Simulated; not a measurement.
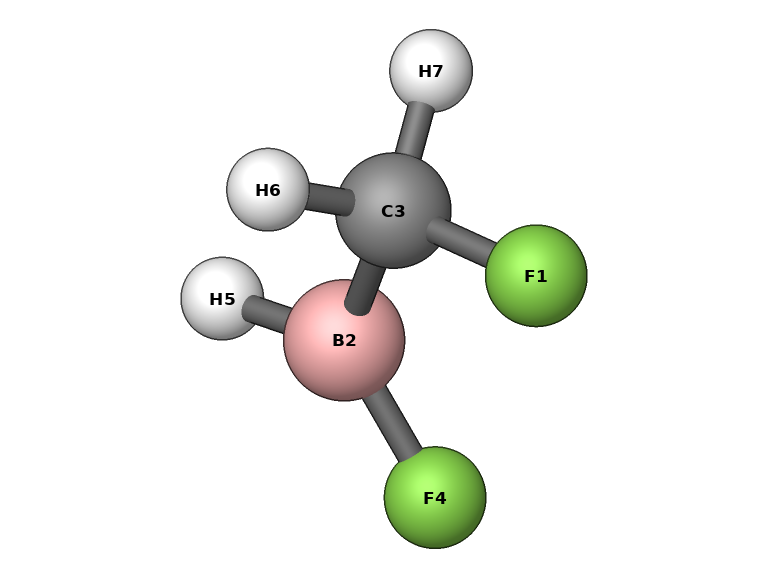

The questions are on Mulliken charges. The geometry was computed by an optimisation with PBE0-D4/def2-TZVP. No frequency run is at hand to confirm it as a minimum. Level of theory: RKS PBE0-D4/def2-TZVP.

### Which atom carries the highest charge (most positive or least negative)?

B2 (0.21 e).

### And the lowest?

F1 (−0.23 e).

Give the Mulliken charges atom by atom.

| atom | value (e) |
| --- | --- |
| F1 | −0.23 |
| B2 | 0.21 |
| C3 | −0.02 |
| F4 | −0.21 |
| H5 | 0.00 |
| H6 | 0.12 |
| H7 | 0.12 |

Mulliken values depend strongly on the basis set and can even reverse the polarity of a bond.

Run time: the PBE0-D4/def2-TZVP run behind this (7 atoms in its input) took 19 s on 2 threads of Arm Neoverse V1. The host was shared, so the time is rough. The program was a development build.
